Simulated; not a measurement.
Geometry relaxation, with input and output: Ta (part 1 of 3)

- system: Ta (P6₃/mmc, 2 atoms in the cell)
- method: DFT, PBEsol, PAW with the program's default frozen-core files, scalar-relativistic, no spin polarisation

The structure was built on a prototype by a generator; it need not be a known phase. Its volume is 0.82 times that of the source entry. It belongs to a series of runs on one base structure; here: hcp relaxed under pressure, PAW files.

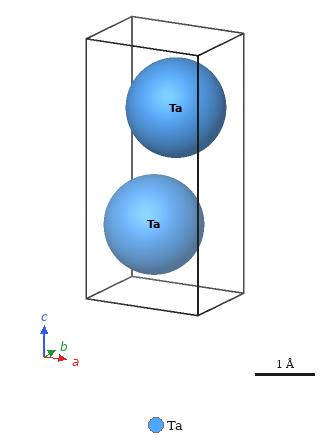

The input geometry (spheres-only view of the cell of the calculation, seen slightly off an axis). An atom can appear more than once, as a periodic image.

**Results in brief**

| quantity | value |
| --- | --- |
| outcome | converged |
| space group (tolerance 0.01 Å) | P6₃/mmc (194) |
| electrons treated | 26 |
| free energy | −19611.4121 eV |
| Fermi energy | 23.478 eV |
| pressure | 58.00 GPa |
| final volume | 29.66 Å³ |
| largest force (length of the vector) at the end | under 0.001 eV/Å |
| final cell | a = 2.691 Å, b = 2.691 Å, c = 4.730 Å, α = 90.00°, β = 90.00°, γ = 120.00° |
| hardware | 1 thread of Arm Neoverse V2, 24 GiB of memory available, shared host |
| wall time | 39 s |
| peak memory | 0.33 GiB |

**Notes**

Spin–orbit coupling is left out, which matters for Ta. The cell was relaxed to the target pressure of the input; what is minimised is then the enthalpy E + pV.

**Input**
```yaml
crystal:
  lattice:
    - [2.76933675, 0.0, 0.0]
    - [-1.384668375, 2.3983159771, 0.0]
    - [0.0, 0.0, 4.486325535]
  atoms:
    - { symbol: Ta, position: [0.3333333333, 0.6666666667, 0.25] }
    - { symbol: Ta, position: [0.6666666667, 0.3333333333, 0.75] }
kpoints:
  mp_grid: { grid: [16, 16, 9] }
scf:
  occupations: { method: fermi_dirac, width: 0.08 }
hamiltonian:
  xc: pbesol
  pseudopotentials: { kind: paw }
output:
  forces: true
  stress: true
  eigenvalues: true
  write_density: true
  write_potential: true
  elf: true
  volumetric_format: npy
relax:
  f_tol: 0.005
  max_steps: 40
  cell: { p_target: 58.0, stress_tol: 0.03 }
```

Launched with:
```bash
dft run input.yaml --threads 1 --pin off --max-ram 3584MiB --backend cpu --events-out ev --progress --plain --runs-dir out
```

**What the program printed**
```
Engine: dft, aarch64-unknown-linux-gnu
Pseudopotentials: kind: paw
Pseudopotential: Ta, paw, valence charge 13, recommended cutoff 420 eV (normal), Ta.paw
Functional definition: PBEsol
  exchange = pbesol_x
  correlation = pbesol_c
Crystal: 2 atoms, lattice volume = 29.797 Å³
Basis set: ecut = 420 eV, 579 PW (Γ), exchange–correlation on 40×40×60 points (8 copies of the dense FFT grid, shifted against one another)
Bands: 17, of which v1, the nominal top of the filled ones, is band 13 counted from 1 (12 counted from 0)
Symmetry: 24 space group operations
Space group: P63/mmc (ITA 194), of the structure as read, at distance tolerance 3.1e-5 Å
k-points: 150 of 2304
Non-local potential: Ta, projectors of the file, l = 0: 3, l = 1: 2, l = 2: 2, l = 3: 1
PAW form: soft (Blöchl's): semilocal exchange-correlation on the pseudo side does not see the compensation charge
PAW frozen core: Ta, regenerated for the run's functional, and the local potential with it (the file was generated under x = pbe(κ = 0.804, μ = 0.2195149727645171), c = pbe(β = 0.06672455060314922))
PAW one-centre angular grid: Ta, 590 points (default); XC on 64 Gauss nodes
Initial density: superposition of atomic densities (neutral atoms: chi_scale 0, normalization atom), corrected by the library's trained network
Initial wavefunctions: pseudopotential atomic-orbital guess
Functional: x = pbesol(κ = 0.804, μ = 0.12345679012345678), c = pbesol(β = 0.046)
SCF iter   1: F=—  HF=-19611.367036 eV  |F-HF|=—  |Δ(HF+E_count)|=         —  Δρ=8.25e-3  dr2=1.27e-2  ethr=1.77e-3  ⟨swp⟩=5.3  Hψ=11703  notcnv=0
preconditioner: auto → none  [metal: Δε(μ)=0.006 eV  Ē_g=5.608 eV  σ=0.080 eV  W_gap=0.02  n_scr=8 (ndim 8)  ℏωp=21.5 eV  f_vac=0.000  D(μ)=2.20/eV (n_scr^D=22)  sad-step TF]
SCF iter   2: F=—  HF=-19611.364117 eV  |F-HF|=—  |Δ(HF+E_count)|=   2.92e-3  Δρ=5.03e-3  dr2=5.15e-3  ethr=4.90e-5  ⟨swp⟩=1.2  Hψ=3813  notcnv=0
SCF iter   3: F=—  HF=-19611.362561 eV  |F-HF|=—  |Δ(HF+E_count)|=   1.56e-3  Δρ=4.04e-4  dr2=2.42e-5  ethr=1.98e-5  ⟨swp⟩=2.1  Hψ=3343  notcnv=0
SCF iter   4: F=—  HF=-19611.362550 eV  |F-HF|=—  |Δ(HF+E_count)|=   1.11e-5  Δρ=8.77e-5  dr2=2.01e-6  ethr=9.31e-8  ⟨swp⟩=2.0  Hψ=4570  notcnv=0
iter 5 did not close the SCF: its close was put off for the readings that it lacked (scf_convergence_deferred on its scf_iter line)
SCF iter   5: F=-19611.362550 eV  HF=-19611.362550 eV  |F-HF|=1.87e-8  |Δ(HF+E_count)|=   6.29e-7  Δρ=1.69e-5  dr2=4.34e-8  ethr=7.74e-9  ⟨swp⟩=3.0  Hψ=4497  notcnv=0
SCF iter   6: F=-19611.362550 eV  HF=-19611.362550 eV  |F-HF|=8.22e-10  |Δ(HF+E_count)|=   8.17e-9  Δρ=2.37e-6  dr2=1.42e-9  ethr=1.67e-10  ⟨swp⟩=5.9  Hψ=15382  notcnv=0
SCF 1 converged in 6 iterations: F = -19611.362550 eV  dr2 = 1.42e-9
  greatest PAW one-centre occupation: 1.000 electrons in one spin orbital (limit 2), on the Ta atom at site 1 (counted from 0), in its partial waves of l = 0
relax step   1: F+E_penalty+E_count = -19611.36254970 eV  Δ(F+E_penalty+E_count) = +0.000e0 eV  max|allowed force component| = 7.401e-17 eV/Å  Δτ_max = 0.0000 Å  P = +55.897 GPa  Ω = 29.797 Å³  (6 SCF iters, dr2 threshold 1.00e-7 eV, accepted)
Crystal: 2 atoms, lattice volume = 29.073 Å³
Basis set: ecut = 420 eV, 561 PW (Γ), exchange–correlation on 40×40×60 points (8 copies of the dense FFT grid, shifted against one another)
Initial density: handed on by an earlier stage of this run
Initial wavefunctions: those handed on with the density
iter 1 solved again at ethr=1.89e-4 eV; its pass at ethr=3.10e-3 eV (dr2=4.92e-2 eV) is discarded
SCF iter   1: F=—  HF=-19611.203572 eV  |F-HF|=—  |Δ(HF+E_count)|=         —  Δρ=1.31e-2  dr2=4.97e-2  ethr=1.89e-4  ⟨swp⟩=1.0  Hψ=18451  notcnv=0
preconditioner: auto → none  [metal: Δε(μ)=0.006 eV  Ē_g=5.776 eV  σ=0.080 eV  W_gap=0.02  n_scr=2 (ndim 8)  ℏωp=21.8 eV  f_vac=0.000  D(μ)=1.91/eV (n_scr^D=22)]
SCF iter   2: F=—  HF=-19611.184841 eV  |F-HF|=—  |Δ(HF+E_count)|=   1.87e-2  Δρ=3.69e-3  dr2=2.55e-3  ethr=1.89e-4  ⟨swp⟩=2.5  Hψ=3321  notcnv=0
SCF iter   3: F=—  HF=-19611.184085 eV  |F-HF|=—  |Δ(HF+E_count)|=   7.57e-4  Δρ=8.37e-4  dr2=5.96e-5  ethr=9.81e-6  ⟨swp⟩=2.5  Hψ=3713  notcnv=0
SCF iter   4: F=—  HF=-19611.184120 eV  |F-HF|=—  |Δ(HF+E_count)|=   3.53e-5  Δρ=3.62e-5  dr2=2.15e-7  ethr=2.29e-7  ⟨swp⟩=1.7  Hψ=3446  notcnv=0
iter 5 did not close the SCF: its close was put off for the readings that it lacked (scf_convergence_deferred on its scf_iter line)
SCF iter   5: F=-19611.184120 eV  HF=-19611.184120 eV  |F-HF|=3.99e-9  |Δ(HF+E_count)|=   8.92e-8  Δρ=8.93e-6  dr2=7.03e-9  ethr=8.26e-10  ⟨swp⟩=2.0  Hψ=4535  notcnv=0
SCF iter   6: F=-19611.184120 eV  HF=-19611.184120 eV  |F-HF|=1.82e-11  |Δ(HF+E_count)|=   4.35e-9  Δρ=6.10e-7  dr2=5.99e-11  ethr=2.70e-11  ⟨swp⟩=5.9  Hψ=13377  notcnv=0
the search or the solves at the SCF's close seem to have found levels that the self-consistency loop had missed (the run counts 2). By its estimate they hold under 1e-12 electrons; where the run keeps them, the occupations were computed again with them
SCF 2 converged in 6 iterations: F = -19611.184120 eV  dr2 = 5.99e-11
relax step   2: F+E_penalty+E_count = -19611.18411973 eV  Δ(F+E_penalty+E_count) = +1.784e-1 eV  max|allowed force component| = 7.401e-17 eV/Å  Δτ_max = 0.0000 Å  P = +66.160 GPa  Ω = 29.073 Å³  energy of the carried Pulay correction = +3.704e-4 eV  (6 SCF iters, dr2 threshold 2.00e-7 eV, accepted)
Crystal: 2 atoms, lattice volume = 30.443 Å³
Basis set: ecut = 420 eV, 599 PW (Γ), exchange–correlation on 40×40×60 points (8 copies of the dense FFT grid, shifted against one another)
iter 1 solved again at ethr=1.49e-5 eV; its pass at ethr=3.10e-3 eV (dr2=3.87e-3 eV) is discarded
SCF iter   1: F=—  HF=-19611.658286 eV  |F-HF|=—  |Δ(HF+E_count)|=         —  Δρ=3.68e-3  dr2=3.90e-3  ethr=1.49e-5  ⟨swp⟩=2.0  Hψ=18078  notcnv=0
preconditioner: auto → none  [metal: Δε(μ)=0.004 eV  Ē_g=5.557 eV  σ=0.080 eV  W_gap=0.01  n_scr=4 (ndim 8)  ℏωp=21.3 eV  f_vac=0.000  D(μ)=2.02/eV (n_scr^D=22)]
SCF iter   2: F=—  HF=-19611.657255 eV  |F-HF|=—  |Δ(HF+E_count)|=   1.03e-3  Δρ=1.10e-3  dr2=2.01e-4  ethr=1.49e-5  ⟨swp⟩=2.5  Hψ=3462  notcnv=0
SCF iter   3: F=—  HF=-19611.657330 eV  |F-HF|=—  |Δ(HF+E_count)|=   7.56e-5  Δρ=2.68e-4  dr2=5.17e-6  ethr=7.72e-7  ⟨swp⟩=2.1  Hψ=3237  notcnv=0
SCF iter   4: F=—  HF=-19611.657411 eV  |F-HF|=—  |Δ(HF+E_count)|=   8.11e-5  Δρ=1.26e-5  dr2=3.85e-8  ethr=1.99e-8  ⟨swp⟩=2.6  Hψ=3970  notcnv=0
iter 5 did not close the SCF: its close was put off for the readings that it lacked (scf_convergence_deferred on its scf_iter line)
SCF iter   5: F=-19611.657411 eV  HF=-19611.657411 eV  |F-HF|=2.47e-10  |Δ(HF+E_count)|=   1.11e-8  Δρ=2.13e-6  dr2=5.17e-10  ethr=1.48e-10  ⟨swp⟩=2.5  Hψ=4516  notcnv=0
SCF iter   6: F=-19611.657411 eV  HF=-19611.657411 eV  |F-HF|=7.28e-12  |Δ(HF+E_count)|=  1.24e-10  Δρ=2.97e-7  dr2=1.19e-11  ethr=1.99e-12  ⟨swp⟩=4.4  Hψ=13103  notcnv=0
SCF 3 converged in 6 iterations: F = -19611.657411 eV  dr2 = 1.19e-11
relax step   3: F+E_penalty+E_count = -19611.65741130 eV  Δ(F+E_penalty+E_count) = -4.733e-1 eV  max|allowed force component| = 9.252e-17 eV/Å  Δτ_max = 0.0000 Å  P = +48.384 GPa  Ω = 30.443 Å³  energy of the carried Pulay correction = -2.699e-4 eV  (6 SCF iters, dr2 threshold 2.00e-7 eV, rejected (line search))
Crystal: 2 atoms, lattice volume = 29.737 Å³
Basis set: ecut = 420 eV, 597 PW (Γ), exchange–correlation on 40×40×60 points (8 copies of the dense FFT grid, shifted against one another)
iter 1 solved again at ethr=1.99e-5 eV; its pass at ethr=3.10e-3 eV (dr2=5.19e-3 eV) is discarded
SCF iter   1: F=—  HF=-19611.439945 eV  |F-HF|=—  |Δ(HF+E_count)|=         —  Δρ=4.23e-3  dr2=5.35e-3  ethr=1.99e-5  ⟨swp⟩=1.2  Hψ=17130  notcnv=0
preconditioner: auto → none  [metal: Δε(μ)=0.007 eV  Ē_g=5.656 eV  σ=0.080 eV  W_gap=0.02  n_scr=4 (ndim 8)  ℏωp=21.5 eV  f_vac=0.000  D(μ)=1.94/eV (n_scr^D=22)]
SCF iter   2: F=—  HF=-19611.437999 eV  |F-HF|=—  |Δ(HF+E_count)|=   1.95e-3  Δρ=1.16e-3  dr2=2.56e-4  ethr=1.99e-5  ⟨swp⟩=2.5  Hψ=3206  notcnv=0
SCF iter   3: F=—  HF=-19611.437950 eV  |F-HF|=—  |Δ(HF+E_count)|=   4.92e-5  Δρ=2.69e-4  dr2=5.44e-6  ethr=9.86e-7  ⟨swp⟩=2.5  Hψ=3714  notcnv=0
SCF iter   4: F=—  HF=-19611.437995 eV  |F-HF|=—  |Δ(HF+E_count)|=   4.51e-5  Δρ=1.38e-5  dr2=2.84e-8  ethr=2.09e-8  ⟨swp⟩=2.1  Hψ=4147  notcnv=0
SCF iter   5: F=—  HF=-19611.437994 eV  |F-HF|=—  |Δ(HF+E_count)|=   1.05e-6  Δρ=2.96e-6  dr2=8.81e-10  ethr=1.09e-10  ⟨swp⟩=2.2  Hψ=4492  notcnv=0
SCF iter   6: F=-19611.437994 eV  HF=-19611.437994 eV  |F-HF|=0.00e0  |Δ(HF+E_count)|=  2.36e-10  Δρ=1.36e-7  dr2=3.79e-12  ethr=1.00e-12  ⟨swp⟩=4.5  Hψ=12498  notcnv=0
SCF 4 converged in 6 iterations: F = -19611.437994 eV  dr2 = 3.79e-12
relax step   4: F+E_penalty+E_count = -19611.43799366 eV  Δ(F+E_penalty+E_count) = -2.539e-1 eV  max|allowed force component| = 5.435e-17 eV/Å  Δτ_max = 0.0000 Å  P = +56.976 GPa  Ω = 29.737 Å³  energy of the carried Pulay correction = +5.145e-5 eV  (6 SCF iters, accepted)
Crystal: 2 atoms, lattice volume = 29.660 Å³
Basis set: ecut = 420 eV, 573 PW (Γ), exchange–correlation on 40×40×60 points (8 copies of the dense FFT grid, shifted against one another)
iter 1 solved again at ethr=6.60e-7 eV; its pass at ethr=3.10e-3 eV (dr2=1.72e-4 eV) is discarded
SCF iter   1: F=—  HF=-19611.411225 eV  |F-HF|=—  |Δ(HF+E_count)|=         —  Δρ=9.11e-4  dr2=2.64e-4  ethr=6.60e-7  ⟨swp⟩=2.1  Hψ=15826  notcnv=0
preconditioner: auto → none  [metal: Δε(μ)=0.001 eV  Ē_g=5.674 eV  σ=0.080 eV  W_gap=0.00  n_scr=4 (ndim 8)  ℏωp=21.6 eV  f_vac=0.000  D(μ)=1.93/eV (n_scr^D=22)]
SCF iter   2: F=—  HF=-19611.411128 eV  |F-HF|=—  |Δ(HF+E_count)|=   9.72e-5  Δρ=2.38e-4  dr2=1.20e-5  ethr=6.60e-7  ⟨swp⟩=2.3  Hψ=3753  notcnv=0
SCF iter   3: F=—  HF=-19611.411168 eV  |F-HF|=—  |Δ(HF+E_count)|=   4.00e-5  Δρ=5.41e-5  dr2=2.63e-7  ethr=4.60e-8  ⟨swp⟩=2.1  Hψ=3098  notcnv=0
iter 4 did not close the SCF: its close was put off for the readings that it lacked (scf_convergence_deferred on its scf_iter line)
SCF iter   4: F=-19611.411168 eV  HF=-19611.411168 eV  |F-HF|=3.09e-10  |Δ(HF+E_count)|=   7.63e-8  Δρ=3.73e-6  dr2=2.10e-9  ethr=1.01e-9  ⟨swp⟩=2.2  Hψ=3468  notcnv=0
iter 5 did not close the SCF: its close was put off for the readings that it lacked (scf_convergence_deferred on its scf_iter line)
SCF iter   5: F=-19611.411168 eV  HF=-19611.411168 eV  |F-HF|=0.00e0  |Δ(HF+E_count)|=  1.38e-10  Δρ=3.69e-7  dr2=1.80e-11  ethr=8.08e-12  ⟨swp⟩=2.2  Hψ=4431  notcnv=0
SCF iter   6: F=-19611.411168 eV  HF=-19611.411168 eV  |F-HF|=3.64e-12  |Δ(HF+E_count)|=  1.82e-11  Δρ=1.06e-7  dr2=9.80e-13  ethr=1.00e-12  ⟨swp⟩=4.6  Hψ=10688  notcnv=0
SCF 5 converged in 6 iterations: F = -19611.411168 eV  dr2 = 9.80e-13
relax step   5: F+E_penalty+E_count = -19611.41116837 eV  Δ(F+E_penalty+E_count) = +2.683e-2 eV  max|allowed force component| = 7.864e-17 eV/Å  Δτ_max = 0.0000 Å  P = +58.015 GPa  Ω = 29.660 Å³  energy of the carried Pulay correction = +8.945e-5 eV  (6 SCF iters, dr2 threshold 2.00e-7 eV, accepted)
Crystal: 2 atoms, lattice volume = 29.661 Å³
iter 1 solved again at ethr=5.48e-9 eV; its pass at ethr=3.10e-3 eV (dr2=1.42e-6 eV) is discarded
SCF iter   1: F=—  HF=-19611.411497 eV  |F-HF|=—  |Δ(HF+E_count)|=         —  Δρ=8.57e-5  dr2=2.31e-6  ethr=5.48e-9  ⟨swp⟩=2.2  Hψ=15486  notcnv=0
preconditioner: auto → none  [metal: Δε(μ)=0.012 eV  Ē_g=5.673 eV  σ=0.080 eV  W_gap=0.04  n_scr=4 (ndim 8)  ℏωp=21.6 eV  f_vac=0.000  D(μ)=1.93/eV (n_scr^D=22)]
SCF iter   2: F=—  HF=-19611.411539 eV  |F-HF|=—  |Δ(HF+E_count)|=   4.22e-5  Δρ=2.22e-5  dr2=1.01e-7  ethr=5.48e-9  ⟨swp⟩=2.3  Hψ=3655  notcnv=0
iter 3 did not close the SCF: its close was put off for the readings that it lacked (scf_convergence_deferred on its scf_iter line)
SCF iter   3: F=-19611.411539 eV  HF=-19611.411539 eV  |F-HF|=6.55e-11  |Δ(HF+E_count)|=   3.41e-8  Δρ=5.23e-6  dr2=2.38e-9  ethr=3.89e-10  ⟨swp⟩=2.1  Hψ=3092  notcnv=0
iter 4 did not close the SCF: its close was put off for the readings that it lacked (scf_convergence_deferred on its scf_iter line)
SCF iter   4: F=-19611.411539 eV  HF=-19611.411539 eV  |F-HF|=1.46e-11  |Δ(HF+E_count)|=  1.42e-10  Δρ=3.88e-7  dr2=2.31e-11  ethr=9.16e-12  ⟨swp⟩=1.9  Hψ=3022  notcnv=0
iter 5 did not close the SCF: its close was put off for the readings that it lacked (scf_convergence_deferred on its scf_iter line)
SCF iter   5: F=-19611.411539 eV  HF=-19611.411539 eV  |F-HF|=3.64e-12  |Δ(HF+E_count)|=  7.28e-12  Δρ=4.80e-8  dr2=3.56e-13  ethr=1.00e-12  ⟨swp⟩=1.3  Hψ=2689  notcnv=0
iter 6 did not close the SCF: its close was put off for the readings that it lacked (scf_convergence_deferred on its scf_iter line)
SCF iter   6: F=-19611.411539 eV  HF=-19611.411539 eV  |F-HF|=7.28e-12  |Δ(HF+E_count)|=  3.64e-12  Δρ=1.71e-8  dr2=4.84e-14  ethr=1.00e-12  ⟨swp⟩=1.0  Hψ=2550  notcnv=0
SCF iter   7: F=-19611.411539 eV  HF=-19611.411539 eV  |F-HF|=7.28e-12  |Δ(HF+E_count)|=    0.00e0  Δρ=3.40e-9  dr2=2.21e-15  ethr=1.00e-12  ⟨swp⟩=3.4  Hψ=8579  notcnv=0
SCF 6 converged in 7 iterations: F = -19611.411539 eV  dr2 = 2.21e-15
relax step   6: F+E_penalty+E_count = -19611.41153906 eV  Δ(F+E_penalty+E_count) = -3.707e-4 eV  max|allowed force component| = 1.850e-17 eV/Å  Δτ_max = 0.0000 Å  P = +57.998 GPa  Ω = 29.661 Å³  energy of the carried Pulay correction = +8.880e-5 eV  (7 SCF iters, accepted)
Basis set: ecut = 420 eV, 573 PW (Γ), exchange–correlation on 36×36×64 points (8 copies of the dense FFT grid, shifted against one another)
Initial wavefunctions: pseudopotential atomic-orbital guess (no wavefunctions were taken with the density)
iter 1 solved again at ethr=1.10e-7 eV; its pass at ethr=3.10e-3 eV (dr2=2.86e-5 eV) is discarded
SCF iter   1: F=—  HF=-19611.411864 eV  |F-HF|=—  |Δ(HF+E_count)|=         —  Δρ=4.42e-4  dr2=1.54e-6  ethr=1.10e-7  ⟨swp⟩=3.0  Hψ=17905  notcnv=0
preconditioner: auto → none  [metal: Δε(μ)=0.011 eV  Ē_g=5.673 eV  σ=0.080 eV  W_gap=0.03  n_scr=4 (ndim 8)  ℏωp=21.6 eV  f_vac=0.000  D(μ)=1.93/eV (n_scr^D=22)]
SCF iter   2: F=—  HF=-19611.411873 eV  |F-HF|=—  |Δ(HF+E_count)|=   9.01e-6  Δρ=2.21e-4  dr2=3.82e-7  ethr=5.94e-9  ⟨swp⟩=1.1  Hψ=2567  notcnv=0
SCF iter   3: F=—  HF=-19611.411877 eV  |F-HF|=—  |Δ(HF+E_count)|=   3.68e-6  Δρ=1.89e-6  dr2=2.46e-10  ethr=1.47e-9  ⟨swp⟩=1.3  Hψ=2980  notcnv=0
SCF iter   4: F=—  HF=-19611.411877 eV  |F-HF|=—  |Δ(HF+E_count)|=  9.82e-11  Δρ=2.54e-7  dr2=8.05e-12  ethr=1.00e-12  ⟨swp⟩=2.4  Hψ=4720  notcnv=0
iter 5 did not close the SCF: its close was put off for the readings that it lacked (scf_convergence_deferred on its scf_iter line)
SCF iter   5: F=-19611.411877 eV  HF=-19611.411877 eV  |F-HF|=7.28e-12  |Δ(HF+E_count)|=    0.00e0  Δρ=4.45e-8  dr2=2.81e-13  ethr=1.00e-12  ⟨swp⟩=1.0  Hψ=2550  notcnv=0
iter 6 did not close the SCF: its close was put off for the readings that it lacked (scf_convergence_deferred on its scf_iter line)
SCF iter   6: F=-19611.411877 eV  HF=-19611.411877 eV  |F-HF|=0.00e0  |Δ(HF+E_count)|=    0.00e0  Δρ=1.50e-8  dr2=9.51e-15  ethr=1.00e-12  ⟨swp⟩=1.0  Hψ=2550  notcnv=0
iter 7 did not close the SCF: its close was put off for the readings that it lacked (scf_convergence_deferred on its scf_iter line)
SCF iter   7: F=-19611.411877 eV  HF=-19611.411877 eV  |F-HF|=3.64e-12  |Δ(HF+E_count)|=  3.64e-12  Δρ=2.84e-9  dr2=4.95e-16  ethr=1.00e-12  ⟨swp⟩=1.0  Hψ=2550  notcnv=0
iter 8 did not close the SCF: its close was put off for the readings that it lacked (scf_convergence_deferred on its scf_iter line)
SCF iter   8: F=-19611.411877 eV  HF=-19611.411877 eV  |F-HF|=0.00e0  |Δ(HF+E_count)|=  3.64e-12  Δρ=4.85e-10  dr2=4.54e-17  ethr=1.00e-12  ⟨swp⟩=1.0  Hψ=2550  notcnv=0
SCF iter   9: F=-19611.411877 eV  HF=-19611.411877 eV  |F-HF|=0.00e0  |Δ(HF+E_count)|=  7.28e-12  Δρ=6.29e-11  dr2=6.98e-19  ethr=1.00e-12  ⟨swp⟩=1.9  Hψ=6148  notcnv=0
SCF 7 converged in 9 iterations: F = -19611.411877 eV  dr2 = 6.98e-19
relax step   7: F+E_penalty+E_count = -19611.41187705 eV  Δ(F+E_penalty+E_count) = -3.380e-4 eV  max|allowed force component| = 1.503e-17 eV/Å  Δτ_max = 0.0000 Å  P = +58.006 GPa  Ω = 29.661 Å³  stress off target by 6.16e-2 GPa  SCF on the basis re-selected at this cell (its energy is not comparable with the rows above)  (9 SCF iters)
basis re-selected at this cell: Δ(F+E_penalty+E_count) = -3.380e-4 eV, ΔP = +0.008 GPa vs the last step (what re-selecting the basis moved, of the pressure what is left beyond the Pulay correction that the steps carried, after the strain that the cell walked since its last selection, with what the two solves' SCF thresholds leave and, on support functions, any second-order correction that the steps lacked; it is no measure of the basis error at this ecutwfc). The dense FFT grid was sized anew with the basis: this SCF ran on 18×18×32 points, the steps before it on 20×20×30, so part of this shift can come from that change (see relax.cell in the input reference). This SCF's stress stands 6.16e-2 GPa from its target on what of the cell is left free (relax.cell.stress_tol is 3.00e-2 GPa) and its largest allowed force component is 1.50e-17 eV/Å (relax.f_tol is 5.00e-3 eV/Å): not within both, so this SCF does not close the relaxation
Crystal: 2 atoms, lattice volume = 29.662 Å³
iter 1 solved again at ethr=1.05e-9 eV; its pass at ethr=3.10e-3 eV (dr2=2.72e-7 eV) is discarded
```
